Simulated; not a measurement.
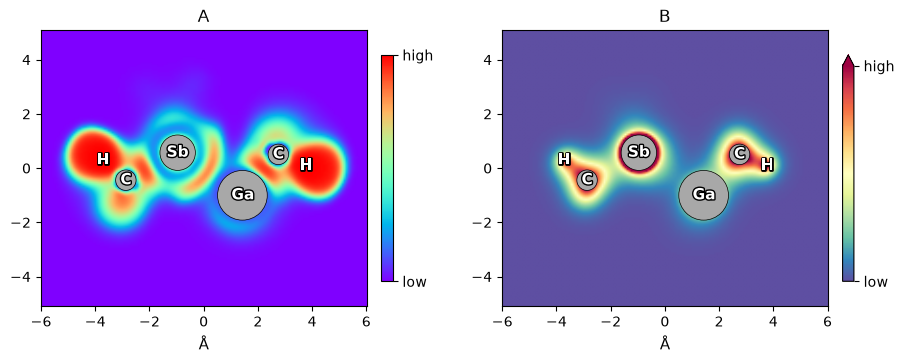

C6H18GaSb: 2 fields on the plane of atoms Ga1, C23 and H26, with unlabelled colour scales. Grey discs cover the atomic cores.

Geometry: PBE-D4/def2-SVP; core potentials replace the inner electrons of Sb; not at a stationary point (largest force 0.8 eV/Å).

Computed with RKS PBE0-D4/def2-TZVP.

Which field does each panel show? The fields are: electron density and electron localisation function.

Answer. Panel A: electron localisation function. Panel B: electron density. From the grid: C–Ga (2.01 Å): ρ at the midpoint is about 0.72 e/Å³; the ELF peaks at about 0.90 in the valence shell of C, 0.7 Å from its nucleus, and is about 0.55 at the midpoint. C–Sb (2.18 Å): ρ at the midpoint is about 0.72 e/Å³; the ELF peaks at about 0.90 in the valence shell of C, 0.8 Å from its nucleus, and drops to about 0.20 between the two atoms.

Timing: the PBE0-D4/def2-TZVP single point behind this (26 atoms in its input) took 31 s of wall time on 4 threads of Arm Neoverse V2. The host was shared with other jobs. The program was a development build.
